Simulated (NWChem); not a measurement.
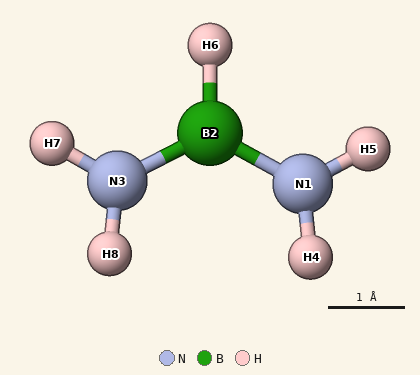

The structure (ball-and-stick view, seen at a tilt; atoms are numbered from 1 in the order of the input). Bond lengths as drawn: B–H 1.20 Å, B–N 1.41 Å and H–N 1.00 Å.

Excited-state calculation, with input and output: BN2H5 (part 1 of 2)

The run: excited-state calculation of BN2H5, SMILES NBN. Method and program: TDA (PBE0)/def2-SVP, RKS (NWChem 7.3.0).

The geometry comes from this level: PBE0-D4/def2-TZVP.

Input file:
```
start a
memory total 2200 mb
charge 0

geometry noautosym nocenter noautoz
  N       -0.971000       0.516500      -0.581100
  B        0.194200       0.386600       0.200500
  N        0.848200      -0.845200       0.401400
  H       -1.426800      -0.244500      -1.053400
  H       -1.423900       1.400900      -0.713700
  H        0.649700       1.368600       0.718000
  H        1.676700      -0.919800       0.960900
  H        0.545000      -1.720300       0.011600
end

basis "ao basis" spherical bse
  * library def2-SVP
end

dft
  xc pbe0
  grid fine
  convergence energy 1e-08
  maxiter 100
  mulliken
  noprint "final vectors analysis"
end

tddft
  cis
  nroots 4
  notriplet
end

task tddft energy
```

Run on 1 thread of Intel Xeon (Granite Rapids), 64 GiB of memory available, shared host.

Command:
```bash
nwchem a.nw > a.out
```

Log:
```
Northwest Computational Chemistry Package (NWChem) 7.3.0
             --------------------------------------------------------

           Job information
           ---------------

    nwchem branch   = 7.3.0
    use scalapack   = T
    input           = a.nw
    prefix          = a.
    data base       = ./a.db
    status          = startup
    nproc           =        1

           Memory information
           ------------------

    heap     =     72089600 doubles =      550.0 Mbytes
    stack    =     72089597 doubles =      550.0 Mbytes
    global   =    144179200 doubles =     1100.0 Mbytes (distinct from heap & stack)
    total    =    288358397 doubles =     2200.0 Mbytes
    verify   = yes
    hardfail = no

           Directory information
           ---------------------

  0 permanent = .
  0 scratch   = .

                                NWChem Input Module
                                -------------------

 Scaling coordinates for geometry "geometry" by  1.889725989
 (inverse scale =  0.529177249)

                             Geometry "geometry" -> ""
                             -------------------------

 Output coordinates in angstroms (scale by  1.889725989 to convert to a.u.)

  No.       Tag          Charge          X              Y              Z
 ---- ---------------- ---------- -------------- -------------- --------------
    1 N                    7.0000    -0.97100000     0.51650000    -0.58110000
    2 B                    5.0000     0.19420000     0.38660000     0.20050000
    3 N                    7.0000     0.84820000    -0.84520000     0.40140000
    4 H                    1.0000    -1.42680000    -0.24450000    -1.05340000
    5 H                    1.0000    -1.42390000     1.40090000    -0.71370000
    6 H                    1.0000     0.64970000     1.36860000     0.71800000
    7 H                    1.0000     1.67670000    -0.91980000     0.96090000
    8 H                    1.0000     0.54500000    -1.72030000     0.01160000

      Atomic Mass
      -----------

      N                 14.003070
      B                 11.009310
      H                  1.007825

 Effective nuclear repulsion energy (a.u.)      68.8525998030

            Nuclear Dipole moment (a.u.)
            ----------------------------
        X                 Y               Z
 ---------------- ---------------- ----------------
     0.2496328031    -0.9127376525    -0.6273890282

            XYZ format geometry
            -------------------
     8
 geometry
 N                    -0.97100000     0.51650000    -0.58110000
 B                     0.19420000     0.38660000     0.20050000
 N                     0.84820000    -0.84520000     0.40140000
 H                    -1.42680000    -0.24450000    -1.05340000
 H                    -1.42390000     1.40090000    -0.71370000
 H                     0.64970000     1.36860000     0.71800000
 H                     1.67670000    -0.91980000     0.96090000
 H                     0.54500000    -1.72030000     0.01160000

 ==============================================================================
                                internuclear distances
 ------------------------------------------------------------------------------
       center one      |      center two      | atomic units |  angstroms
 ------------------------------------------------------------------------------
    2 B                |   1 N                |     2.66275  |     1.40906
    3 N                |   2 B                |     2.66271  |     1.40905
    4 H                |   1 N                |     1.89910  |     1.00496
    5 H                |   1 N                |     1.89432  |     1.00243
    6 H                |   2 B                |     2.26736  |     1.19984
    7 H                |   3 N                |     1.89446  |     1.00251
    8 H                |   3 N                |     1.89884  |     1.00483
 ------------------------------------------------------------------------------
                         number of included internuclear distances:          7
 ==============================================================================

 ==============================================================================
                                 internuclear angles
 ------------------------------------------------------------------------------
        center 1       |       center 2       |       center 3       |  degrees
 ------------------------------------------------------------------------------
    2 B                |   1 N                |   4 H                |   124.47
    2 B                |   1 N                |   5 H                |   121.89
    4 H                |   1 N                |   5 H                |   113.64
    1 N                |   2 B                |   3 N                |   122.92
    1 N                |   2 B                |   6 H                |   118.54
    3 N                |   2 B                |   6 H                |   118.54
    2 B                |   3 N                |   7 H                |   121.88
    2 B                |   3 N                |   8 H                |   124.47
    7 H                |   3 N                |   8 H                |   113.64
 ------------------------------------------------------------------------------
                            number of included internuclear angles:          9
 ==============================================================================

 Summary of "ao basis" -> "" (spherical)
 ------------------------------------------------------------------------------
       Tag                 Description            Shells   Functions and Types
 ---------------- ------------------------------  ------  ---------------------
 *                          def2-SVP                  on all atoms

                                 NWChem DFT Module
                                 -----------------

                      Basis "ao basis" -> "ao basis" (spherical)
                      -----
  [basis functions not shown]

 Summary of "ao basis" -> "ao basis" (spherical)
 ------------------------------------------------------------------------------
       Tag                 Description            Shells   Functions and Types
 ---------------- ------------------------------  ------  ---------------------
 N                          def2-SVP                 6       14   3s2p1d
 B                          def2-SVP                 6       14   3s2p1d
 H                          def2-SVP                 3        5   2s1p

 Summary of "ao basis" -> "ao basis" (spherical)
 ------------------------------------------------------------------------------
       Tag                 Description            Shells   Functions and Types
 ---------------- ------------------------------  ------  ---------------------
 N                          def2-SVP                 6       14   3s2p1d
 B                          def2-SVP                 6       14   3s2p1d
 H                          def2-SVP                 3        5   2s1p

  Caching 1-el integrals
  itol2e modified to match energy
  convergence criterion.
  tol_rho modified to match energy
  convergence criterion.

            General Information
            -------------------
          SCF calculation type: DFT
          Wavefunction type:  closed shell.
          No. of atoms     :     8
          No. of electrons :    24
           Alpha electrons :    12
            Beta electrons :    12
          Charge           :     0
          Spin multiplicity:     1
          Use of symmetry is: off; symmetry adaption is: off
          Maximum number of iterations: 100
          AO basis - number of functions:    67
                     number of shells:    33
          Convergence on energy requested:  1.00D-08
          Convergence on density requested:  1.00D-05
          Convergence on gradient requested:  5.00D-04

              XC Information
              --------------
                         PBE0 Method XC Functional
                     Hartree-Fock (Exact) Exchange  0.250
          PerdewBurkeErnzerhof Exchange Functional  0.750
            Perdew 1991 LDA Correlation Functional  1.000 local
           PerdewBurkeErnz. Correlation Functional  1.000 non-local

             Grid Information
             ----------------
          Grid used for XC integration:  fine
          Radial quadrature: Mura-Knowles
          Angular quadrature: Lebedev.
          Tag              B.-S. Rad. Rad. Pts. Rad. Cut. Ang. Pts.
          ---              ---------- --------- --------- ---------
          N                   0.65       70          10.0       590
          B                   0.85       70           8.0       590
          H                   0.35       60          11.0       590
          Grid pruning is: on
          Number of quadrature shells:   510
          Spatial weights used:  Erf1

          Convergence Information
          -----------------------
          Convergence aids based upon iterative change in
          total energy or number of iterations.
          Levelshifting, if invoked, occurs when the
          HOMO/LUMO gap drops below (HL_TOL):  1.00D-02
          DIIS, if invoked, will attempt to extrapolate
          using up to (NFOCK): 10 stored Fock matrices.

                    Damping( 0%)  Levelshifting(0.5)       DIIS
                  --------------- ------------------- ---------------
          dE  on:    start            ASAP                start
          dE off:    2 iters        100 iters           100 iters

      Screening Tolerance Information
      -------------------------------
          Density screening/tol_rho:  1.00D-11
          AO Gaussian exp screening on grid/accAOfunc:  18
          CD Gaussian exp screening on grid/accCDfunc:  20
          XC Gaussian exp screening on grid/accXCfunc:  20
          Schwarz screening/accCoul:  1.00D-09

      Superposition of Atomic Density Guess
      -------------------------------------

 Sum of atomic energies:        -135.48875289

      Non-variational initial energy
      ------------------------------

 Total energy =    -137.184206
 1-e energy   =    -317.598339
 2-e energy   =     111.561534
 HOMO         =      -0.342014
 LUMO         =       0.087749

   Time after variat. SCF:      0.1

     ---------------------------------------------
      Total Density - Mulliken Population Analysis
     ---------------------------------------------
```

Time and hardware: the NWChem run behind this (8 atoms in its input) took 30 s of wall time on one thread of Intel Xeon 6975P-C (Granite Rapids). The machine was shared, so the time is rough.
